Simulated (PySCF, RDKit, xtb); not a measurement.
# Which structure has the formula CH4BF?, part 2 of 3

Task: start from the formula CH4BF, draw up candidate structures, narrow them down in stages, and characterise the one that lies lowest at 298.15 K.

xtb, the unnamed code and PySCF; isolated molecules. The steps go on from the part before.

## (6) Ranking at PBE0-D4/def2-SVP

```csv
label,spin,r2SCAN-D4/def2-SVP (kcal/mol),"PBE0-D4/def2-SVP, relaxed (kcal/mol)",time
c321a,singlet,0.0,0.0,65 s
c874a,singlet,63.6,61.9,55 s
c321at,triplet,131.8,101.6,2.1 min
```

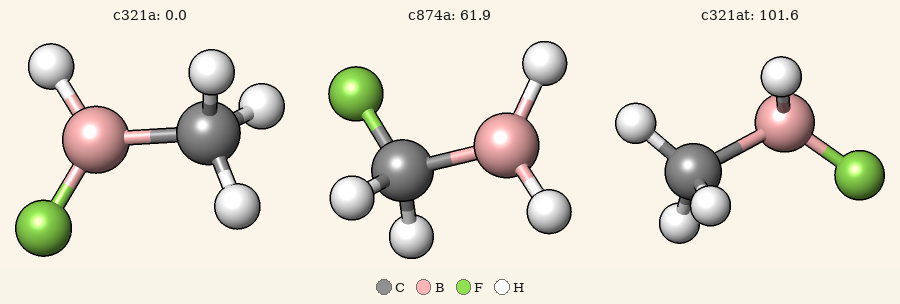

The relaxed structures, with energies at PBE0-D4/def2-SVP in kcal/mol.

## (7) Vibrations and thermal terms

The lowest few go on as finalists. Harmonic vibrations at PBE0-D4/def2-SVP test each finalist and give the zero-point energy and the thermal terms. The first, c321a:

Contents of input.xyz:

```xyz
7

C      1.334823    -0.326408    -0.207158
B     -0.017881    -0.034114     0.507390
F     -1.094587     0.295377    -0.192309
H      1.291380    -0.231065    -1.301367
H      2.111873     0.351315     0.185635
H      1.676505    -1.343198     0.055150
H     -0.162252    -0.089137     1.711707
```

Contents of input.py:

```python
# CBF
from pyscf import gto, dft, symm
from pyscf.hessian import thermo

mol = gto.M(
    atom='input.xyz',
    basis='def2-svp',
    max_memory=3720,
    spin=0,
    charge=0,
    verbose=3,
)

myscf = dft.RKS(mol)
myscf.xc = 'pbe0'
myscf = myscf.density_fit(auxbasis='def2-universal-jkfit')
myscf.grids.level = 3
myscf.disp = 'd4'
myscf.conv_tol = 1e-09
myscf.max_cycle = 100
myscf.kernel()
if not myscf.converged:
    myscf = myscf.newton().run(myscf.mo_coeff, myscf.mo_occ)

energy = myscf.e_tot
print(f'total energy: {energy:.8f} hartree')
hess = myscf.Hessian().kernel()
modes = thermo.harmonic_analysis(mol, hess)
thermo.dump_normal_mode(mol, modes)
symm.geom.TOLERANCE = 1e-3  # for the symmetry number
th = thermo.thermo(myscf, modes['freq_au'], 298.15, 101325)
thermo.dump_thermo(mol, th)
```

The run is started by

```
$ OMP_NUM_THREADS=2 python input.py
```

Output:

```text
<dir> SyntaxWarning: invalid escape sequence '\W'
  S = {(paw_set(r)[0], bool(re.search(r"spin_orbit\W+true|paw_fr", str((r.get("files") or {}).get("input") or "")) or re.search("(?i)spin.orbit\W+(value\W+)?(true|yes)|value\W+spin-orbit", json.dumps(r.get("inputs"), default=str)))) for r in records}
converged SCF energy = -164.952405617321
total energy: -164.95240562 hartree

WARN: DFTD4 does not support analytical Hessian, using finite difference.

WARN: Mole.unit (angstrom) is changed to Bohr

Mode                                 0                   1                   2
Irrep
Freq [cm^-1]                       60.9370            395.5932            615.8432
Reduced mass [au]                   1.1970              2.5282              1.0978
Force const [Dyne/A]                0.0026              0.2331              0.2453
Char temp [K]                      87.6747            569.1706            886.0612
Normal mode                   x     y     z       x     y     z       x     y     z
       0   C                -0.00 -0.01 -0.00   -0.11  0.03 -0.01    0.02  0.07  0.01
       1   B                -0.02 -0.09 -0.01   -0.02 -0.01  0.14    0.01  0.03  0.00
       2   F                 0.01  0.06  0.00    0.11 -0.02 -0.05   -0.00 -0.01 -0.00
       3   H                -0.09 -0.36 -0.03   -0.46  0.12  0.01   -0.08 -0.30 -0.02
       4   H                -0.23  0.42 -0.29   -0.01  0.03 -0.21    0.38 -0.20 -0.28
       5   H                 0.39  0.22  0.34   -0.02  0.01 -0.21   -0.44 -0.03  0.26
       6   H                -0.06 -0.22 -0.02   -0.14  0.03  0.12   -0.13 -0.51 -0.04
Mode                                 3                   4                   5
Irrep
Freq [cm^-1]                      780.1773            996.9032           1023.1556
Reduced mass [au]                   1.7201              1.8239              1.9828
Force const [Dyne/A]                0.6169              1.0680              1.2229
Char temp [K]                    1122.5014           1434.3217           1472.0931
Normal mode                   x     y     z       x     y     z       x     y     z
       0   C                 0.15 -0.04  0.04   -0.02 -0.09 -0.01   -0.04 -0.00  0.13
       1   B                -0.03  0.01  0.04    0.05  0.18  0.01    0.09 -0.01 -0.15
       2   F                -0.08  0.02 -0.01   -0.01 -0.03 -0.00   -0.01  0.00  0.01
       3   H                -0.27  0.07  0.05    0.05  0.17  0.01   -0.53  0.13  0.16
       4   H                 0.30 -0.02 -0.32   -0.22  0.11  0.07   -0.05  0.10 -0.06
       5   H                 0.29 -0.08 -0.33    0.24 -0.00 -0.06   -0.09 -0.06 -0.07
       6   H                -0.27  0.07  0.01   -0.15 -0.57 -0.04    0.28 -0.06 -0.14
Mode                                 6                   7                   8
Irrep
Freq [cm^-1]                     1121.8645           1285.6035           1373.2136
Reduced mass [au]                   1.4051              1.5454              1.7738
Force const [Dyne/A]                1.0420              1.5049              1.9707
Char temp [K]                    1614.1132           1849.6972           1975.7486
Normal mode                   x     y     z       x     y     z       x     y     z
       0   C                 0.01 -0.00  0.01   -0.10  0.02  0.07   -0.08  0.02 -0.01
       1   B                 0.00 -0.01  0.11   -0.08  0.03 -0.07    0.16 -0.04  0.03
       2   F                -0.06  0.02 -0.07    0.05 -0.01  0.03   -0.05  0.02 -0.03
       3   H                 0.04 -0.01  0.00    0.36 -0.09  0.03   -0.09  0.02 -0.00
       4   H                 0.07 -0.05 -0.03    0.30 -0.23 -0.29    0.20 -0.40  0.17
       5   H                 0.08  0.01 -0.02    0.39  0.09 -0.26    0.37  0.23  0.22
       6   H                 0.77 -0.21  0.19    0.13 -0.03 -0.06   -0.22  0.06 -0.02
Mode                                 9                  10                  11
Irrep
Freq [cm^-1]                     1425.3500           1447.4788           2603.5540
Reduced mass [au]                   1.0499              1.5525              1.0972
Force const [Dyne/A]                1.2567              1.9165              4.3818
Char temp [K]                    2050.7612           2082.5997           3745.9346
Normal mode                   x     y     z       x     y     z       x     y     z
       0   C                -0.01 -0.05 -0.00    0.05 -0.01 -0.05   -0.00  0.00  0.00
       1   B                -0.00 -0.02 -0.00   -0.14  0.04 -0.04    0.01  0.00 -0.09
       2   F                -0.00  0.00 -0.00    0.04 -0.01  0.03    0.00 -0.00  0.00
       3   H                 0.18  0.69  0.05   -0.43  0.12 -0.02   -0.00  0.00 -0.00
       4   H                 0.12  0.06 -0.45    0.12 -0.29  0.30   -0.00 -0.01 -0.01
       5   H                -0.10  0.04  0.45    0.23  0.15  0.34    0.00  0.01 -0.01
       6   H                 0.01  0.07  0.01    0.17 -0.04 -0.01   -0.11 -0.04  0.94
Mode                                12                  13                  14
Irrep
Freq [cm^-1]                     3048.5198           3129.5034           3175.3021
Reduced mass [au]                   1.0402              1.0962              1.1039
Force const [Dyne/A]                5.6958              6.3256              6.5577
Char temp [K]                    4386.1413           4502.6586           4568.5527
Normal mode                   x     y     z       x     y     z       x     y     z
       0   C                -0.05  0.02  0.01   -0.02 -0.08 -0.00    0.03 -0.01  0.08
       1   B                 0.00 -0.00 -0.00   -0.00 -0.00 -0.00    0.00 -0.00  0.00
       2   F                 0.00  0.00  0.00   -0.00 -0.00 -0.00   -0.00  0.00 -0.00
       3   H                -0.03  0.04 -0.46   -0.01 -0.01 -0.06   -0.03  0.07 -0.83
       4   H                 0.40  0.36  0.21    0.49  0.41  0.24   -0.24 -0.22 -0.11
       5   H                 0.19 -0.59  0.15   -0.22  0.60 -0.16   -0.09  0.27 -0.06
       6   H                -0.00  0.00  0.01    0.00  0.00  0.00    0.00  0.00 -0.01
temperature 298.1500 [K]
pressure 101325.00 [Pa]
Rotational constants [GHz] 49.17901 8.69367 7.73868
Symmetry number 1
Zero-point energy (ZPE) 0.05122 [Eh]   134478.198 [J/mol]
                           tot       elec      trans        rot        vib
Entropy [J/mol/K]       275.577      0.000    156.455     92.471     26.651
Cv [J/mol/K]             52.513      0.000     12.472     12.472     27.570
Cp [J/mol/K]             60.828      0.000     20.786     12.472     27.570
Internal energy [J/mol]                      3718.434   3718.434 138386.114
Internal energy [Eh]   -164.89686  -164.95241
Enthalpy [J/mol]                             6197.391   3718.434 138386.114
Enthalpy [Eh]          -164.89592
Gibbs free energy [J/mol]                  -40449.696 -23851.725 130440.011
Gibbs free energy [Eh] -164.92721
```

It took 19 s on 2 threads of Intel Xeon 6975P-C (Granite Rapids), shared host; peak memory 0.86 GiB.

## (8) Zero-point energy and free-energy terms

At 298.15 K and 1 atm, ideal gas, rigid rotor and harmonic oscillator:

```csv
label,SMILES,spin,point group,lowest mode (cm⁻¹),zero-point (kcal/mol),G − E (kcal/mol)
c321a,CBF,singlet,Cs,61,32.1,15.8
c874a,BCF,singlet,Cs,240,30.9,15.1
c321at,CBF,triplet,C1,180,29.8,12.8
```

Chiral structures get −RT ln 2 for their mirror image.

## (9) Energies at the top level

Each finalist gets a single point at CCSD(T)/def2-TZVP.

c321a, CCSD(T)/def2-TZVP:

Contents of calc.py:

```python
from pyscf import gto, scf, cc

molecule = gto.M(
    atom=[
    ('C', (0.473373, -2.139640, 0.120851)),
    ('B', (-0.879331, -1.847346, 0.835399)),
    ('F', (-1.956037, -1.517855, 0.135700)),
    ('H', (0.429930, -2.044297, -0.973358)),
    ('H', (1.250563, -1.461373, 0.513686)),
    ('H', (0.815195, -3.155886, 0.383201)),
    ('H', (-1.023702, -1.902369, 2.039716)),
],
    verbose=3,
    basis='def2-tzvp',
    max_memory=3720,
)

mf = scf.RHF(molecule)
mf.max_cycle = 100
mf.conv_tol = 1e-09
mf.kernel()
if not mf.converged:
    mf = mf.newton().run(mf.mo_coeff, mf.mo_occ)

mycc = cc.CCSD(mf, frozen=3)
mycc.kernel()
e_t = mycc.ccsd_t()
e_tot = mycc.e_tot + e_t
print(f'total energy: {e_tot:.8f} hartree')
```

The run is started by

```
$ OMP_NUM_THREADS=2 python calc.py
```

Output:

```text
<dir> SyntaxWarning: invalid escape sequence '\W'
  S = {(paw_set(r)[0], bool(re.search(r"spin_orbit\W+true|paw_fr", str((r.get("files") or {}).get("input") or "")) or re.search("(?i)spin.orbit\W+(value\W+)?(true|yes)|value\W+spin-orbit", json.dumps(r.get("inputs"), default=str)))) for r in records}
converged SCF energy = -164.448151063449
E(CCSD) = -164.9934429495891  E_corr = -0.5452918861402013
CCSD(T) correction = -0.0168672958717131
total energy: -165.01031025 hartree
```

It took 25 s on 2 threads of Intel Xeon 6975P-C (Granite Rapids), shared host; peak memory 1 GiB.

## (10) c874a at CCSD(T)/def2-TZVP

Contents of input.py:

```python
from pyscf import gto, scf, cc

mol = gto.M(
    atom=[
    ('C', (-0.716090, -2.259563, 0.768899)),
    ('B', (0.464900, -1.668174, -0.044787)),
    ('F', (-1.965813, -2.103395, 0.221125)),
    ('H', (0.301853, -1.102775, -1.097974)),
    ('H', (1.575740, -1.792705, 0.416300)),
    ('H', (-0.520329, -3.339769, 0.940670)),
    ('H', (-0.700732, -1.814670, 1.786996)),
],
    max_memory=3720,
    basis='def2-tzvp',
    spin=0,
    charge=0,
    verbose=3,
)

mf = scf.RHF(mol)
mf.conv_tol = 1e-09
mf.max_cycle = 100
mf.kernel()
if not mf.converged:
    mf = mf.newton().run(mf.mo_coeff, mf.mo_occ)

mycc = cc.CCSD(mf, frozen=3)
mycc.kernel()
e_t = mycc.ccsd_t()
e_final = mycc.e_tot + e_t
print('E = %.10f Eh' % e_final)
```

The run is started by

```
$ OMP_NUM_THREADS=2 python input.py
```

Output:

```text
<dir> SyntaxWarning: invalid escape sequence '\W'
  S = {(paw_set(r)[0], bool(re.search(r"spin_orbit\W+true|paw_fr", str((r.get("files") or {}).get("input") or "")) or re.search("(?i)spin.orbit\W+(value\W+)?(true|yes)|value\W+spin-orbit", json.dumps(r.get("inputs"), default=str)))) for r in records}
converged SCF energy = -164.353871035755
E(CCSD) = -164.8963853300311  E_corr = -0.5425142942762826
CCSD(T) correction = -0.0164879246831631
E = -164.9128732547 Eh
```

It took 23 s on 2 threads of Intel Xeon 6975P-C (Granite Rapids), shared host; peak memory 1 GiB.

## (11) The ranking

Energies in kcal/mol from c321a; G adds the thermal terms to the CCSD(T)/def2-TZVP energy. The columns left of the relaxed level are at the tight-binding geometries.

```csv
label,SMILES,spin,r2SCAN-D4/def2-SVP,PBE0-D4/def2-SVP,HF/def2-TZVP,MP2/def2-TZVP,CCSD(T)/def2-TZVP,G,share at equilibrium,T1
c321a,CBF,singlet,0.0,0.0,0.0,0.0,0.0,0.0,100.0 %,0.012
c874a,BCF,singlet,63.6,61.9,59.2,63.2,61.1,60.4,< 0.1 %,0.011
c321at,CBF,triplet,131.8,101.6,101.1,109.7,108.2,105.2,< 0.1 %,0.017
```

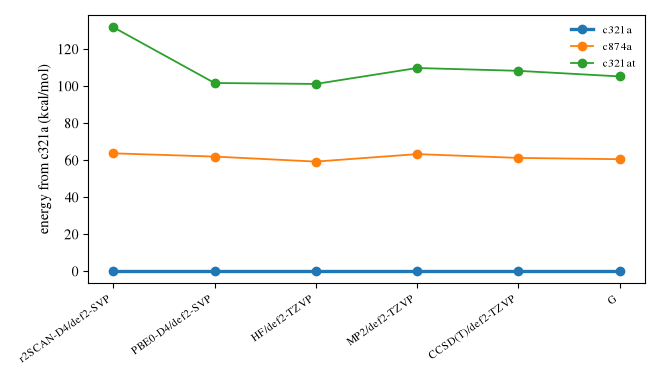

The finalists at each level, measured from c321a.

Lowest found: c321a, `CBF`, a singlet of point group Cs. Bond lengths: C1–B2 1.558 Å, B2–F3 1.326 Å, C1–H4 1.099 Å, C1–H5 1.104 Å, C1–H6 1.104 Å, B2–H7 1.214 Å. Angles: C1–B2–F3 120.7°, C1–B2–H7 123.4°, F3–B2–H7 116.0°, B2–C1–H4 114.0°, B2–C1–H5 109.4°, B2–C1–H6 109.4°, H4–C1–H5 109.2°, H4–C1–H6 109.2°, H5–C1–H6 105.3°.

```xyz
7

C     0.4734   -2.1396    0.1209
B    -0.8793   -1.8473    0.8354
F    -1.9560   -1.5179    0.1357
H     0.4299   -2.0443   -0.9734
H     1.2506   -1.4614    0.5137
H     0.8152   -3.1559    0.3832
H    -1.0237   -1.9024    2.0397
```

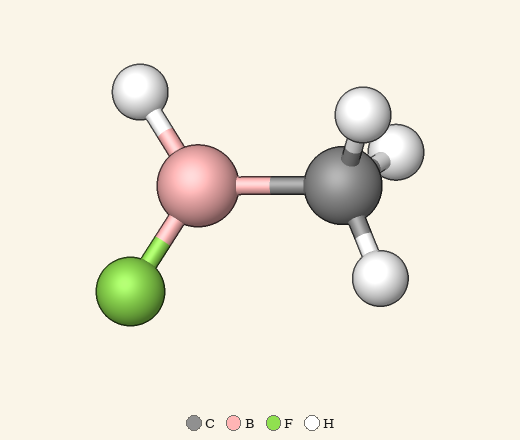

The lowest structure found, seen from a chosen angle (carbon grey, boron pink, fluorine green, hydrogen white).

## (12) Density, orbitals and dipole (PBE0/def2-TZVPD)

Contents of input.xyz:

```xyz
7

C      0.473373    -2.139640     0.120851
B     -0.879331    -1.847346     0.835399
F     -1.956037    -1.517855     0.135700
H      0.429930    -2.044297    -0.973358
H      1.250563    -1.461373     0.513686
H      0.815195    -3.155886     0.383201
H     -1.023702    -1.902369     2.039716
```

Contents of calc.py:

```python
import pyscf.grad
from pyscf import gto, dft

molecule = gto.Mole()
molecule.atom = 'input.xyz'
molecule.basis = 'def2-tzvpd'
molecule.max_memory = 3720
molecule.spin = 0
molecule.verbose = 3
molecule.build()

mf = dft.RKS(molecule)
mf.xc = 'pbe0'
mf = mf.density_fit(auxbasis='def2-universal-jkfit')
mf.conv_tol = 1e-09
mf.grids.level = 3
mf.max_cycle = 100
mf.kernel()
if not mf.converged:
    mf = mf.newton().run(mf.mo_coeff, mf.mo_occ)

energy = mf.e_tot
print('E(%s) = %.9f' % ('PBE0', energy))
grad = mf.Gradients().kernel()
dip = mf.dip_moment()
pop, q = mf.mulliken_pop()
```

The run is started by

```
$ OMP_NUM_THREADS=2 python calc.py
```

Output:

```text
<dir> SyntaxWarning: invalid escape sequence '\W'
  S = {(paw_set(r)[0], bool(re.search(r"spin_orbit\W+true|paw_fr", str((r.get("files") or {}).get("input") or "")) or re.search("(?i)spin.orbit\W+(value\W+)?(true|yes)|value\W+spin-orbit", json.dumps(r.get("inputs"), default=str)))) for r in records}
converged SCF energy = -165.143541554201
E(PBE0) = -165.143541554
--------------- DFRKS gradients ---------------
         x                y                z
0 C    -0.0018618179     0.0004060702     0.0008801995
1 B    -0.0018041207     0.0008202172    -0.0046611873
2 F     0.0001274470    -0.0000652517     0.0002799058
3 H    -0.0005191851     0.0005413811    -0.0053206691
4 H     0.0031747715     0.0031776520     0.0019806689
5 H     0.0011856374    -0.0045563798     0.0013846668
6 H    -0.0006200129    -0.0002543615     0.0053973872
----------------------------------------------
Dipole moment(X, Y, Z, Debye):  1.26920, -0.33600,  0.13660
 ** Mulliken pop  **
pop of  0 C 1s            0.85385
pop of  0 C 2s            1.11816
pop of  0 C 3s            0.49838
pop of  0 C 4s            0.69498
pop of  0 C 5s           -0.06110
pop of  0 C 6s           -0.00566
pop of  0 C 2px           0.46533
pop of  0 C 2py           0.42751
pop of  0 C 2pz           0.44483
pop of  0 C 3px           0.45207
pop of  0 C 3py           0.44472
pop of  0 C 3pz           0.43457
pop of  0 C 4px           0.19335
pop of  0 C 4py           0.25969
pop of  0 C 4pz           0.22927
pop of  0 C 3dxy          0.00215
pop of  0 C 3dyz          0.00110
pop of  0 C 3dz^2         0.00384
pop of  0 C 3dxz          0.00152
pop of  0 C 3dx2-y2       0.00173
pop of  0 C 4dxy          0.00208
pop of  0 C 4dyz          0.00096
pop of  0 C 4dz^2         0.00541
pop of  0 C 4dxz          0.00298
pop of  0 C 4dx2-y2       0.00093
pop of  0 C 5dxy          0.00443
pop of  0 C 5dyz         -0.00088
pop of  0 C 5dz^2         0.01573
pop of  0 C 5dxz          0.00134
pop of  0 C 5dx2-y2       0.00013
pop of  0 C 4f-3          0.00031
pop of  0 C 4f-2         -0.00008
pop of  0 C 4f-1          0.00003
pop of  0 C 4f+0          0.00072
pop of  0 C 4f+1          0.00029
pop of  0 C 4f+2         -0.00016
pop of  0 C 4f+3          0.00031
pop of  1 B 1s            0.91459
pop of  1 B 2s            1.05612
pop of  1 B 3s            0.52840
pop of  1 B 4s            0.38374
pop of  1 B 5s            0.07300
pop of  1 B 6s            0.00544
pop of  1 B 2px           0.39187
pop of  1 B 2py           0.11477
pop of  1 B 2pz           0.43518
pop of  1 B 3px           0.19867
pop of  1 B 3py           0.10166
pop of  1 B 3pz           0.32740
pop of  1 B 4px           0.02222
pop of  1 B 4py           0.00889
pop of  1 B 4pz           0.03548
pop of  1 B 3dxy          0.01330
pop of  1 B 3dyz          0.00556
pop of  1 B 3dz^2         0.02077
pop of  1 B 3dxz          0.02446
pop of  1 B 3dx2-y2       0.01477
pop of  1 B 4dxy          0.02545
pop of  1 B 4dyz          0.00530
pop of  1 B 4dz^2         0.04423
pop of  1 B 4dxz          0.01320
pop of  1 B 4dx2-y2       0.01496
pop of  1 B 5dxy         -0.00174
pop of  1 B 5dyz          0.00132
pop of  1 B 5dz^2         0.00006
pop of  1 B 5dxz          0.00521
pop of  1 B 5dx2-y2       0.00083
pop of  1 B 4f-3          0.00386
pop of  1 B 4f-2          0.00435
pop of  1 B 4f-1          0.00089
pop of  1 B 4f+0          0.00235
pop of  1 B 4f+1          0.01083
pop of  1 B 4f+2          0.00380
pop of  1 B 4f+3          0.00406
pop of  2 F 1s            0.77356
pop of  2 F 2s            1.19651
pop of  2 F 3s            0.61193
pop of  2 F 4s            0.96780
pop of  2 F 5s            0.36085
pop of  2 F 6s            0.00598
pop of  2 F 2px           0.74466
pop of  2 F 2py           0.74714
pop of  2 F 2pz           0.78826
pop of  2 F 3px           0.69649
pop of  2 F 3py           0.71203
pop of  2 F 3pz           0.73093
pop of  2 F 4px           0.25954
pop of  2 F 4py           0.33334
pop of  2 F 4pz           0.30366
pop of  2 F 5px           0.01043
pop of  2 F 5py           0.01589
pop of  2 F 5pz           0.00714
pop of  2 F 3dxy          0.00014
pop of  2 F 3dyz          0.00006
pop of  2 F 3dz^2         0.00010
pop of  2 F 3dxz          0.00027
pop of  2 F 3dx2-y2       0.00017
pop of  2 F 4dxy          0.00192
pop of  2 F 4dyz          0.00088
pop of  2 F 4dz^2         0.00195
pop of  2 F 4dxz          0.00274
pop of  2 F 4dx2-y2       0.00202
pop of  2 F 5dxy          0.00191
pop of  2 F 5dyz          0.00082
pop of  2 F 5dz^2         0.00240
pop of  2 F 5dxz          0.00405
pop of  2 F 5dx2-y2       0.00164
pop of  2 F 4f-3          0.00005
pop of  2 F 4f-2          0.00007
pop of  2 F 4f-1          0.00001
pop of  2 F 4f+0          0.00005
pop of  2 F 4f+1          0.00010
pop of  2 F 4f+2          0.00009
pop of  2 F 4f+3          0.00005
pop of  3 H 1s            0.26488
pop of  3 H 2s            0.48140
pop of  3 H 3s            0.00475
pop of  3 H 2px           0.00476
pop of  3 H 2py           0.00426
pop of  3 H 2pz           0.01266
pop of  3 H 3px           0.01594
pop of  3 H 3py          -0.00355
pop of  3 H 3pz           0.02054
pop of  4 H 1s            0.26082
pop of  4 H 2s            0.47534
pop of  4 H 3s            0.01382
pop of  4 H 2px           0.00914
pop of  4 H 2py           0.00745
pop of  4 H 2pz           0.00532
pop of  4 H 3px           0.01897
pop of  4 H 3py           0.01215
pop of  4 H 3pz           0.00603
pop of  5 H 1s            0.26081
pop of  5 H 2s            0.47532
pop of  5 H 3s            0.01392
pop of  5 H 2px           0.00606
pop of  5 H 2py           0.01105
pop of  5 H 2pz           0.00479
pop of  5 H 3px           0.01187
pop of  5 H 3py           0.02224
pop of  5 H 3pz           0.00306
pop of  6 H 1s            0.25913
pop of  6 H 2s            0.51335
pop of  6 H 3s            0.19596
pop of  6 H 2px           0.00140
pop of  6 H 2py           0.00044
pop of  6 H 2pz           0.00663
pop of  6 H 3px           0.00218
pop of  6 H 3py           0.00182
pop of  6 H 3pz          -0.00243
 ** Mulliken atomic charges  **
charge of    0C =     -0.49482
charge of    1B =      0.18474
charge of    2F =     -0.28766
charge of    3H =      0.19437
charge of    4H =      0.19096
charge of    5H =      0.19088
charge of    6H =      0.02151
```

Wall time 9.9 s (2 threads of Intel Xeon 6975P-C (Granite Rapids), shared host); peak memory 1.3 GiB.

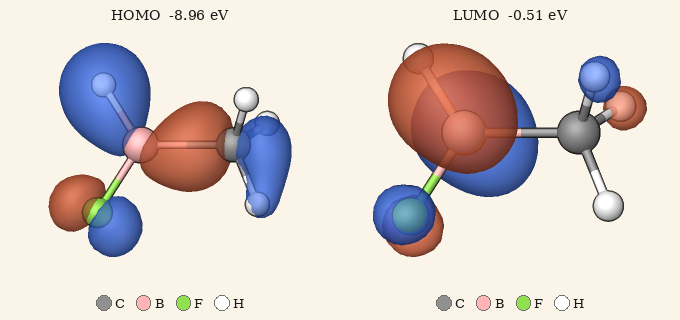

Frontier orbitals of this run, surfaces at ±0.2 Å^-3/2.

## (13) Frequencies after a tight-binding relaxation (GFN2-xTB)

Contents of start.xyz:

```xyz
7
c321a
C      0.473373    -2.139640     0.120851
B     -0.879331    -1.847346     0.835399
F     -1.956037    -1.517855     0.135700
H      0.429930    -2.044297    -0.973358
H      1.250563    -1.461373     0.513686
H      0.815195    -3.155886     0.383201
H     -1.023702    -1.902369     2.039716
```

The run is started by

```
$ xtb start.xyz --gfn 2 --ohess tight
```

Output (excerpt; [...] marks lines left out):

```text
[...]
         ::                     SUMMARY                     ::
         :::::::::::::::::::::::::::::::::::::::::::::::::::::
         :: total energy             -10.186472796390 Eh    ::
         :: gradient norm              0.000084979062 Eh/a0 ::
         :: HOMO-LUMO gap              5.015615022959 eV    ::
         ::.................................................::
         :: SCC energy               -10.277585245217 Eh    ::
         :: -> isotropic ES            0.034734316738 Eh    ::
         :: -> anisotropic ES          0.002249058895 Eh    ::
         :: -> anisotropic XC         -0.000029566671 Eh    ::
         :: -> dispersion             -0.001843313219 Eh    ::
         :: repulsion energy           0.091112448826 Eh    ::
         :: add. restraining           0.000000000000 Eh    ::
         :: total charge               0.000000000000 e     ::
         :::::::::::::::::::::::::::::::::::::::::::::::::::::
[...]
          | TOTAL ENERGY              -10.186472796390 Eh   |
          | TOTAL ENTHALPY            -10.130793897053 Eh   |
          | TOTAL FREE ENERGY         -10.162037341687 Eh   |
          | GRADIENT NORM               0.000084980054 Eh/α |
[...]
```

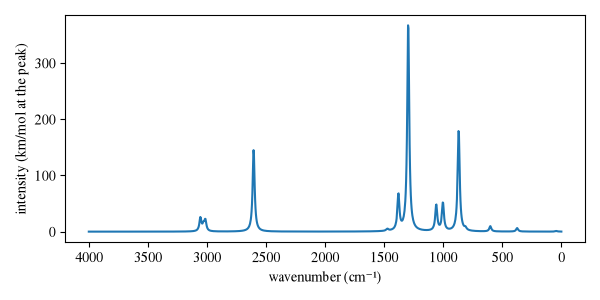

Harmonic infrared spectrum, unscaled, lines broadened by 10 cm⁻¹.

[end of part 2 of 3]
